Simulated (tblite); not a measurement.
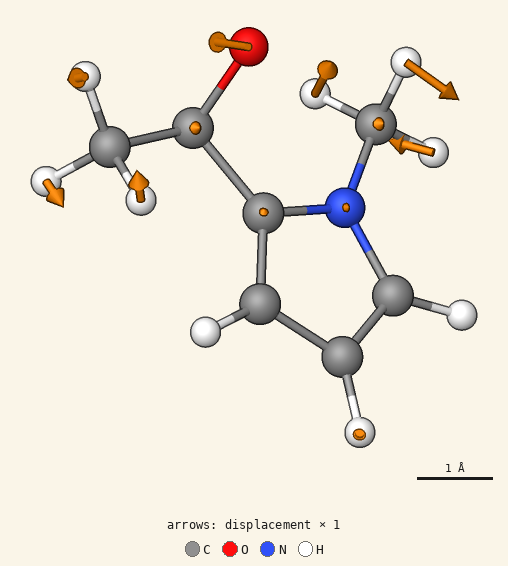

A relaxation of C7H9NO (charge −1, multiplicity 2). The starting structure is drawn; orange arrows show the displacements, at their true length. The two geometries are superimposed by the best rigid fit.

Style: ball-and-stick. Shown at a tilt.

Theory: GFN2-xTB geometry optimisation, gas phase in tblite 0.8.0. 

Q: What happened in the run?

A: The atom that moves furthest after the best rigid fit is the O atom (1.05 Å). By element the largest moves are O 1.05 Å, H 1.04 Å, C 0.18 Å, N 0.08 Å. Some distances before and after: C–O 1.418 → 1.285 Å, C–C 1.487 → 1.403 Å, C–C 1.370 → 1.417 Å, C–N 1.352 → 1.397 Å. Among the angles between lasting bonds that change: O–C–C 106.5° → 126.2°, C–C–O 105.7° → 118.3°, N–C–H 113.2° → 106.7°. Among other motions, torsion angles change about C–N by about 45°. After 146 geometry steps the energy has fallen by 40.1 kcal/mol. The run took 1 s on 1 thread of Arm Neoverse V1, on a shared host.
